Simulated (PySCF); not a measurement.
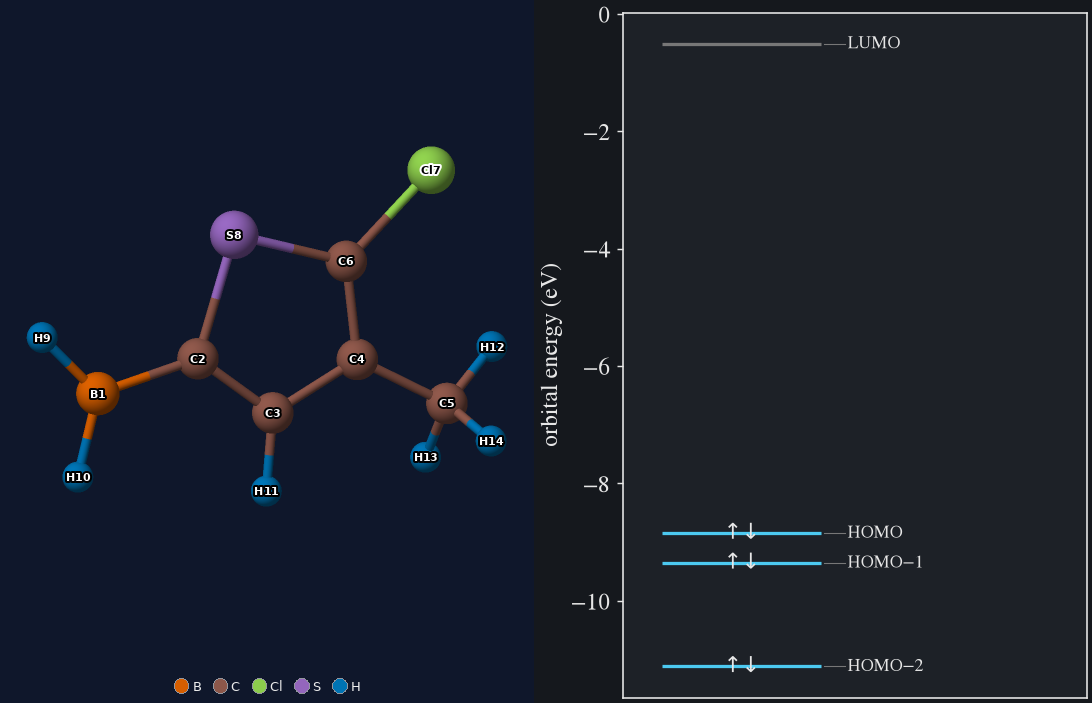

C₅H₆BClS, SMILES Bc1cc(C)c(Cl)s1. Kohn-Sham orbital energies near the frontier, ωB97X-D/def2-SVPD, PySCF, at a GFN2-xTB geometry (no frequency check), isolated molecule; empty levels in grey, levels within 0.03 eV side by side.

> Where do the frontier orbitals lie?

HOMO at −8.85 eV, LUMO at −0.51 eV, 8.34 eV apart.

> On which atoms do HOMO and LUMO mostly sit?

HOMO: C2 23 %, C6 21 %, Cl7 18 %. LUMO: B1 28 %, C3 14 %, C2 14 % (Löwdin shares).

> List the levels with the atoms that carry most of them (a dash for levels above zero or within 0.03 eV of another, where shares mean little).

| orbital | energy (eV) | Löwdin shares |
| --- | --- | --- |
| LUMO | −0.51 | B1 28 %, C3 14 %, C2 14 % |
| HOMO | −8.85 | C2 23 %, C6 21 %, Cl7 18 % |
| HOMO−1 | −9.36 | S8 44 %, C3 20 %, C4 12 % |
| HOMO−2 | −11.12 | Cl7 47 %, B1 12 %, S8 10 % |

Known limits of this run: the tight-binding geometry is rougher than a DFT one and adds to the error; empty levels above zero depend strongly on the basis.

The TDDFT wB97X-D/def2-SVPD run behind this (14 atoms in its input) took 55 s of wall time on one thread of Arm Neoverse V1, with a peak memory of 0.94 GiB. The host was shared, so the time is rough.
